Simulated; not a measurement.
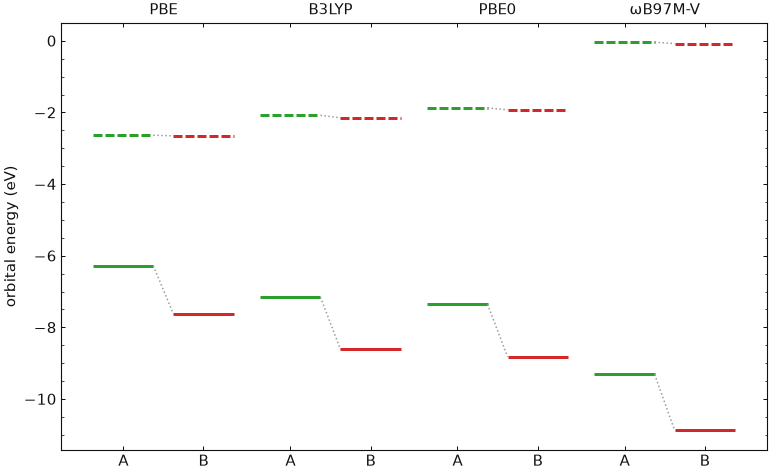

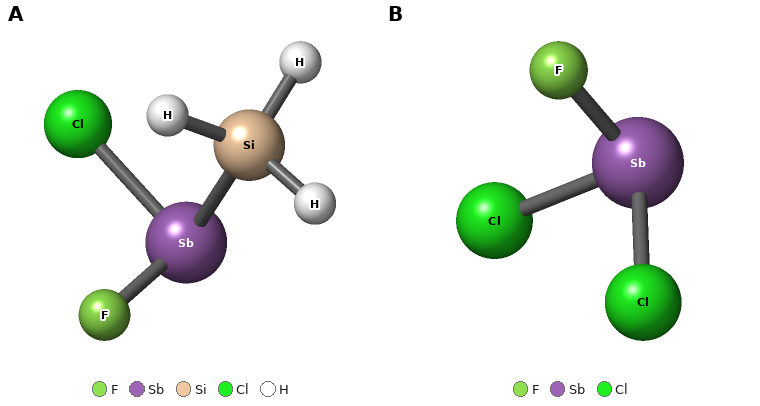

One change: A, SiSbH₃ClF (SMILES [F][Sb]([SiH3])[Cl]), becomes B, SbCl₂F (SMILES [F][Sb]([Cl])[Cl]). SiH₃ on Sb is replaced by Cl. HOMO (solid) and LUMO (dashed) computed in def2-TZVPP at PBE0-D4/def2-TZVP geometries, both minima by their frequencies, gas phase.

What does the change do to HOMO and LUMO?

PBE: the HOMO falls by 1.34 eV, the LUMO falls by 0.02 eV, and the separation goes from 3.65 to 4.97 eV. B3LYP: the HOMO falls by 1.46 eV, the LUMO falls by 0.07 eV, and the separation goes from 5.08 to 6.47 eV. PBE0: the HOMO falls by 1.47 eV, the LUMO falls by 0.06 eV, and the separation goes from 5.48 to 6.90 eV. ωB97M-V: the HOMO falls by 1.56 eV, the LUMO falls by 0.04 eV, and the separation goes from 9.28 to 10.80 eV.

Do the functionals agree on the effect?

They agree on the direction for both levels; the HOMO shift lies between −1.56 and −1.34 eV and the LUMO shift between −0.07 and −0.02 eV, while the separations themselves differ by up to 5.8 eV between functionals.

Caveats: core potentials past krypton; spin-orbit coupling is left out, and with Sb it can shift these values.
